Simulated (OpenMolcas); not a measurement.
# InHCl2O (SMILES [OH][In]([Cl])[Cl]), step by step

Aim: a series of 12 runs (HF/ANO-RCC-VDZ, CASSCF(4,4)/ANO-RCC-VDZ, CASPT2(4,4)/ANO-RCC-VDZ, PC-NEVPT2(4,4)/ANO-RCC-VDZ, MC-PDFT[trevPBE](4,4)/ANO-RCC-VDZ, CASPT2[IPEA 0](4,4)/ANO-RCC-VDZ, MC-PDFT[tLSDA](4,4)/ANO-RCC-VDZ, RASSCF(4,4)/ANO-RCC-VDZ) of Cl2HInO. 

The results are computed with OpenMolcas 26.06.

1 further run of the same task is left out (set aside as unsound or not needed).

**1. Starting point**

The species is InHCl2O (5 atoms), meant as a singlet with charge 0. SMILES: `[OH][In]([Cl])[Cl]`. The shape is that of a PBE0-D4/def2-TZVP optimisation.

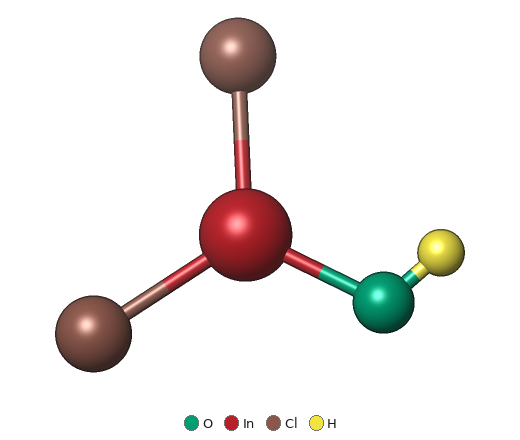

Viewed from a chosen angle; oxygen teal, indium red, chlorine brown, hydrogen yellow.

**2. The energy at HF/ANO-RCC-VDZ (DKH2) (run 1)**

Contents of step1.input:

```
* Cl2HInO Hartree-Fock

&GATEWAY
 Coord
 5
 bohr
 O     -0.65724675     2.85386439    -0.25927042
 In    -0.16610693    -0.81806244    -0.19048439
 Cl     3.25524222    -2.49557232     1.92733167
 Cl    -2.98690111    -3.40453059    -2.21211340
 H      0.64930990     3.72502814     0.65611291
 Basis
 ANO-RCC-VDZ
 Group
 NoSym

&SEWARD

&SCF
 PrOrbitals
 1 1
```

The run is started by

```console
export MOLCAS_MEM=1860
pymolcas step1.input > step1.log
```

Output:

```text
--- Start Module: gateway ---
[...]
--- Stop Module: gateway /rc=_RC_ALL_IS_WELL_ ---
--- Start Module: seward ---
[...]
      Basis functions           68
--- Stop Module: seward /rc=_RC_ALL_IS_WELL_ ---
[...]
--- Start Module: scf ---
[...]
       Convergence after  12 Iterations
[...]
::    Total SCF energy                              -6874.4897177688
[...]
      Total spin, S                                     0.0000000000
[...]
      Total electronic charge=   92.000000
      Total            charge=   -0.000000
[...]
      Dipole Moment (debye):
      Origin of the operator (angstrom)=   -0.0513   -0.6578   -0.0926
                   X=  1.2211E+00               Y=  1.3025E+00               Z=  8.9361E-01           Total=  1.9965E+00
      Quadrupole Moment (debye*angstrom):
[...]
--- Stop Module: scf /rc=_RC_ALL_IS_WELL_ ---
[...]
```

It took 15 s on 1 thread of Intel Xeon Platinum 8259CL at 2.50GHz (Skylake/Cascade Lake), shared host; peak memory 0.46 GiB.

**3. The vertical excitations at CASSCF(4,4)/ANO-RCC-VDZ (DKH2, 3 states averaged) (run 2)**

Contents of step2.inp:

```
* Cl2HInO CASSCF

&GATEWAY
  Coord
  5
  bohr
  O     -0.65724675     2.85386439    -0.25927042
  In    -0.16610693    -0.81806244    -0.19048439
  Cl     3.25524222    -2.49557232     1.92733167
  Cl    -2.98690111    -3.40453059    -2.21211340
  H      0.64930990     3.72502814     0.65611291
  Basis=ANO-RCC-VDZ
  Group=NoSym

&SEWARD

&RASSCF
  FileOrb=$CurrDir/step1.ScfOrb
  Spin=1
  Nactel=4 0 0
  Inactive=44
  Ras2=4
  CIRoot=3 3 1
  OrbListing=NoCore
```

The run is started by

```console
export MOLCAS_MEM=1860
pymolcas step2.inp > step2.log
```

Output:

```text
--- Start Module: gateway ---
[...]
--- Stop Module: gateway /rc=_RC_ALL_IS_WELL_ ---
--- Start Module: seward ---
[...]
      Basis functions           68
--- Stop Module: seward /rc=_RC_ALL_IS_WELL_ ---
[...]
      Number of active orbitals                  4
[...]
      Spin quantum number                      0.0
[...]
      Active orbitals                            4
[...]
      Number of CSFs                            20
[...]
      Number of root(s) required                 3
[...]
      Convergence after 46 iterations
[...]
      printout of CI-coefficients larger than  0.05 for root  1
      energy=   -6874.482104
      conf/sym  1111     Coeff  Weight
             1  2200   0.99899 0.99797
[...]
      Natural orbitals and occupation numbers for root  1
      sym 1:   1.999456   1.999356   0.000724   0.000464
      Natural orbitals and occupation numbers for root  2
      sym 1:   1.949558   1.063031   0.939188   0.048223
      Natural orbitals and occupation numbers for root  3
      sym 1:   1.087309   1.948424   0.924674   0.039593
      ************************************************************************************************************************
      *                                                    Final results                                                     *
[...]
::    RASSCF root number  1 Total energy:  -6874.48210435
::    RASSCF root number  2 Total energy:  -6874.25981314
::    RASSCF root number  3 Total energy:  -6874.25487462
[...]
      Total electronic charge=   92.000000
      Total            charge=   -0.000000
[...]
      Dipole Moment (debye):
      Origin of the operator (angstrom)=   -0.0513   -0.6578   -0.0926
                   X=  4.5063E+00               Y= -1.2063E+00               Z=  2.8555E+00           Total=  5.4695E+00
      Quadrupole Moment (debye*angstrom):
[...]
```

It took 23 s on 1 thread of Intel Xeon Platinum 8259CL at 2.50GHz (Skylake/Cascade Lake), shared host; peak memory 0.46 GiB.

The roots found:

```csv
excited state,energy (eV)
1,6.049
2,6.183
```

Runs 3 to 11 aren't shown in full; the table further down has their settings and results.

**4. A structure relaxation at CASSCF(4,4)/ANO-RCC-VDZ (DKH2, 3 states averaged, root 2) (run 12)**

Contents of step12.input:

```
&GATEWAY
Coord
5
bohr
O     -0.65724675     2.85386439    -0.25927042
In    -0.16610693    -0.81806244    -0.19048439
Cl     3.25524222    -2.49557232     1.92733167
Cl    -2.98690111    -3.40453059    -2.21211340
H      0.64930990     3.72502814     0.65611291
Basis=ANO-RCC-VDZ
Group=NoSym
>>> COPY $CurrDir/step2.RasOrb $Project.RasOrb
>>> EXPORT MOLCAS_MAXITER=40
>>> Do While
&SEWARD
&RASSCF
FileOrb=$Project.RasOrb
Spin=1
Nactel=4 0 0
Inactive=44
Ras2=4
CIRoot=3 3 1
RlxRoot=2
OrbListing=Nothing
&SLAPAF
>>> EndDo
```

The run is started by

```console
export MOLCAS_MEM=1860
pymolcas step12.input > step12.log
```

Output:

```text
--- Start Module: gateway ---

                                              &GATEWAY

                       available to each process: 1.9 GB of memory, 1 thread

++    Symmetry information:
      ---------------------

                    Character Table for C1

                             E
                    a        1  x, y, xy, Rz, z, xz, Ry, yz, Rx, I
--

++    Basis set information:
      ----------------------

      Basis set label: O.ANO-RCC...3S2P.

[... 251 lines left out ...]
      printout of CI-coefficients larger than  0.05 for root  3
[... 370 lines left out ...]
      Natural orbitals for root   2 are written to the RASORB.2 file
[... 314 lines left out ...]
       +  Value      Threshold Converged? +  Value      Threshold Converged? +
[... 578 lines left out ...]
Iter      Energy       Change     Norm      Max    Element    Max     Element     Final Energy Update Update   Index
[... 519 lines left out ...]
 Convergence not reached yet!
[... 30 lines left out ...]
--
--- Stop Module: slapaf /rc=_RC_CONTINUE_LOOP_ ---

>>> END DO

--- Start Module: seward ---
--- Stop Module: seward /rc=_RC_ALL_IS_WELL_ ---
--- Module seward spent 10 seconds ---

--- Start Module: rasscf ---
--- Stop Module: rasscf /rc=_RC_ALL_IS_WELL_ ---
           step12.SpdOrb.1 step12.SpdOrb.2 step12.SpdOrb.3 xmldump
--- Module rasscf spent 3 seconds ---

--- Start Module: slapaf ---
--- Stop Module: slapaf /rc=_RC_INVOKED_OTHER_MODULE_ ---

--- Start Module: alaska ---
--- Stop Module: alaska /rc=_RC_INVOKED_OTHER_MODULE_ ---

--- Start Module: mclr ---

--- Stop Module: mclr /rc=_RC_ALL_IS_WELL_ ---
--- Module mclr spent 2 seconds ---

--- Start Module: alaska ---
```

Wall time 15 min (1 thread of Intel Xeon Platinum 8259CL at 2.50GHz (Skylake/Cascade Lake), shared host).

The run was cut off at its time limit.

**5. The series**

```csv
run,level,starting guess,task,partner,energy (Eh),dipole moment (D) of the reference,wall time
1,HF/ANO-RCC-VDZ (DKH2),–,energy,base,-6874.489718,2.00,15 s
2,"CASSCF(4,4)/ANO-RCC-VDZ (DKH2, 3 states averaged)",orbitals of step 1,excited,base,-6874.482104,2.39,23 s
3,"CASPT2(4,4)/ANO-RCC-VDZ (DKH2, ipea shift 0.25 Eh, pt2 variant SS, 3 states averaged)",orbitals of step 2,excited,O1–H5 1.20 Å,-6874.719177,2.54,22 s
4,"PC-NEVPT2(4,4)/ANO-RCC-VDZ (DKH2, pt2 variant PC-NEVPT2)",orbitals of step 2,energy,rattled,-6874.737064,2.56,19 s
5,"MC-PDFT[trevPBE](4,4)/ANO-RCC-VDZ (DKH2, hybrid share 0.25, 3 states averaged)",orbitals of step 2,excited,base,-6877.589849,–,18 s
6,"CASPT2[IPEA 0](4,4)/ANO-RCC-VDZ (DKH2, RICD fitting, ipea shift 0 Eh, pt2 variant XMS, root 3, 3 states averaged)",orbitals of step 2,gradient,base,-6874.531374,–,35 s
7,"CASSCF(4,4)/ANO-RCC-VDZ (DKH2)",orbitals of step 2,frequencies,base,timeout,–,21 min
8,"MC-PDFT[tLSDA](4,4)/ANO-RCC-VDZ (DKH2, 3 states averaged)",orbitals of step 2,excited,base,-6871.472733,2.39,19 s
9,"RASSCF(4,4)/ANO-RCC-VDZ (DKH2, 3 states averaged)",orbitals of step 2,excited,base,-6874.482105,2.39,17 s
10,"CASPT2(4,4)/ANO-RCC-VDZ (DKH2, ipea shift 0.25 Eh, pt2 variant XMS, 3 states averaged)",orbitals of step 2,excited,base,-6874.744203,2.39,17 s
11,"CASSCF(4,4)/ANO-RCC-VDZ (DKH2, 3 states averaged)",orbitals of step 2,excited,base,-6874.482105,2.39,16 s
12,"CASSCF(4,4)/ANO-RCC-VDZ (DKH2, 3 states averaged, root 2)",orbitals of step 2,optimise,base,timeout,–,15 min
```

**6. Outcome**

| quantity | value |
| --- | --- |
| run 11, CASSCF(4,4)/ANO-RCC-VDZ: energy of the lowest of 3 roots | -6874.48210 Eh |
| run 11, CASSCF(4,4)/ANO-RCC-VDZ: dipole moment (CASSCF density) | 2.39 D |
| run 11, CASSCF(4,4)/ANO-RCC-VDZ: lowest excitation energy within this active space | 6.05 eV |

All runs together took 39 min, the longest 21 min. 2 of the 12 runs did not end normally.
